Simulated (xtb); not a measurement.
## CH₅AlN (charge −1): energy and gradient calculation

System: CH₅AlN, charge −1, SMILES C=[N][AlH3-].
Method: GFN-FF (xtb 6.7.1).

The geometry comes from this level: GFN2-xTB.

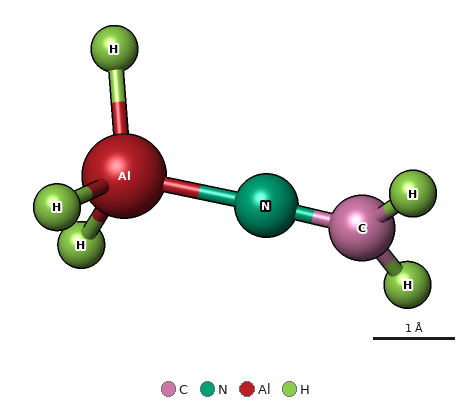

*The structure (ball-and-stick view, seen at a tilt). Sticks mark near contacts.*

Bond lengths as drawn: Al–H 1.62 Å, Al–N 1.84 Å, C–H 1.11 Å and C–N 1.23 Å.

Key numbers

```tsv
quantity	value
outcome	converged
total energy	−2.068001 hartree
dispersion energy	−0.002908 hartree
largest force	2.111 eV/Å
hardware	1 thread of Arm Neoverse N1, 98 GiB of memory available, shared host
peak memory	0.07 GiB
```

Input file (coord)
```
$coord
     -1.515163509464      1.778648023020     -2.278518377506  c
     -0.395368499794      0.572832680158     -0.629902409122  n
      1.180001684000     -1.385717269927      1.767196282705  al
     -2.654498287262      0.903704827319     -3.815092483962  h
     -1.503012570482      3.878946329713     -2.402881253768  h
      0.018783877679     -0.623911977306      4.491841203713  h
      0.696458563231     -4.354495908975      1.213449836406  h
      4.172817639354     -0.770006704001      1.653888304272  h
$end
```

File .CHRG
```
-1
```

File .UHF
```
0
```

Run as:
```bash
xtb coord --gfnff --grad | tee out.txt
```

Output
```
* xtb version 6.7.1
   ID    Z sym.   atoms
    1    6 c      1
    2    7 n      2
    3   13 al     3
    4    1 h      4-8

           -------------------------------------------------
          |                Calculation Setup                |
           -------------------------------------------------

          program call               : xtb coord --gfnff --grad
          coordinate file            : coord
          omp threads                :                     1

          charge from .CHRG file: -1

          ==================== Thresholds ====================
          CN  :   150.00000
          rep :   500.00000
          disp:  2500.00000
          HB1 :   250.00000
          HB2 :   450.00000

          Pauling EN used:
          Z : 1  EN :  2.20
          Z : 6  EN :  2.55
          Z : 7  EN :  3.04
          Z :13  EN :  1.61
          electric field strengths (au): 0.000

           -------------------------------------------------
          |           Force Field Initialization            |
           -------------------------------------------------

          distances ...
          ----------------------------------------
          generating topology and atomic info file ...
          pair mat ...
          computing topology distances matrix with Floyd-Warshall algo ...
          making topology EEQ charges ...
          #fragments for EEQ constrain: 1
          ----------------------------------------
          generating topology and atomic info file ...
          pair mat ...
          computing topology distances matrix with Floyd-Warshall algo ...
          making topology EEQ charges ...
          #fragments for EEQ constrain: 1
          rings ...
          # BATM   22
          # H in HB   3
WARNING: probably wrong pi occupation for system 1. Second attempt with Nel=Nel-1!
 at,nb,topo%hyb,Npiel:           1 c                                                                                          3           2           1
 at,nb,topo%hyb,Npiel:           2 n                                                                                          2           1           1

          eigenvalues
 #    :           1          2
 occ. :        1.990      0.010
 eps  :        -1.496      2.181

  atom   neighbors  erfCN metchar sp-hybrid imet pi  qest     coordinates
    1  c       3    2.78   0.00         2    0    1  -0.009   -1.515164    1.778648   -2.278518
    2  n       2    1.92   0.00         1    0    1  -0.456   -0.395368    0.572833   -0.629902
    3  al      4    3.42   0.12         3    1    0   0.099    1.180002   -1.385717    1.767196
    4  h       1    0.97   0.01         0    0    0  -0.100   -2.654498    0.903705   -3.815092
    5  h       1    0.97   0.01         0    0    0  -0.100   -1.503013    3.878946   -2.402881
    6  h       1    0.94   0.02         0    0    0  -0.145    0.018784   -0.623912    4.491841
    7  h       1    0.94   0.02         0    0    0  -0.145    0.696459   -4.354496    1.213450
    8  h       1    0.94   0.02         0    0    0  -0.145    4.172818   -0.770007    1.653888

          #atoms :   8
          #bonds :   7
          #angl  :   10
          #tors  :   1
          #nmol  :   1
          #optfrag :   1
           -------------------------------------------------
          |                   G F N - F F                   |
          |          A general generic force-field          |
          |                  Version 1.0.3                  |
           -------------------------------------------------
          Number of HB bonds (bound hydrogen)     3
          Number of HB bonds (unbound hydrogen)   0
          Number of XB bonds                      0

 E+G (total)                   0 d,  0 h,  0 min,  0.000 sec
 distance/D3 list               ...        0 min,  0.000 sec (  1.222%)
 non bonded repulsion           ...        0 min,  0.000 sec (  6.025%)
 dCN                            ...        0 min,  0.000 sec (  4.110%)
 EEQ energy and q               ...        0 min,  0.000 sec ( 20.293%)
 D3                             ...        0 min,  0.000 sec ( 10.961%)
 EEQ gradient                   ...        0 min,  0.000 sec (  2.678%)
 bonds                          ...        0 min,  0.000 sec (  9.959%)
 bend and torsion               ...        0 min,  0.000 sec (  9.646%)
 bonded ATM                     ...        0 min,  0.000 sec (  3.673%)
 HB/XB (incl list setup)        ...        0 min,  0.000 sec ( 22.353%)

         :::::::::::::::::::::::::::::::::::::::::::::::::::::
         ::                     SUMMARY                     ::
         :::::::::::::::::::::::::::::::::::::::::::::::::::::
         :: total energy              -2.068000820950 Eh    ::
         :: gradient norm              0.051719178574 Eh/a0 ::
         ::.................................................::
         :: bond energy               -0.985840219924 Eh    ::
         :: angle energy               0.001123346207 Eh    ::
         :: torsion energy             0.000000000002 Eh    ::
         :: repulsion energy           0.034828827801 Eh    ::
         :: electrostat energy        -1.115309206929 Eh    ::
         :: dispersion energy         -0.002907599399 Eh    ::
         :: HB energy                  0.000000000000 Eh    ::
         :: XB energy                  0.000000000000 Eh    ::
         :: bonded atm energy          0.000104031293 Eh    ::
         :: external energy            0.000000000000 Eh    ::
         :: add. restraining           0.000000000000 Eh    ::
         :: total charge              -1.000000000000 e     ::
         :::::::::::::::::::::::::::::::::::::::::::::::::::::

           -------------------------------------------------
          |                Property Printout                |
           -------------------------------------------------

molecular dipole:
                 x           y           z       tot (Debye)
 q only:       -0.014      -0.020      -0.008       0.066

           -------------------------------------------------
          | TOTAL ENERGY               -2.068000820950 Eh   |
          | GRADIENT NORM               0.051719178574 Eh/α |
           -------------------------------------------------
########################################################################
[WARNING] Runtime exception occurred
-1- gfnff_setup: Could not read topology file.
########################################################################

------------------------------------------------------------------------
------------------------------------------------------------------------
 total:
 *  cpu-time:     0 d,  0 h,  0 min,  0.004 sec
 * ratio c/w:     0.996 speedup
 SCF:
 *  cpu-time:     0 d,  0 h,  0 min,  0.001 sec
 * ratio c/w:     1.000 speedup
```
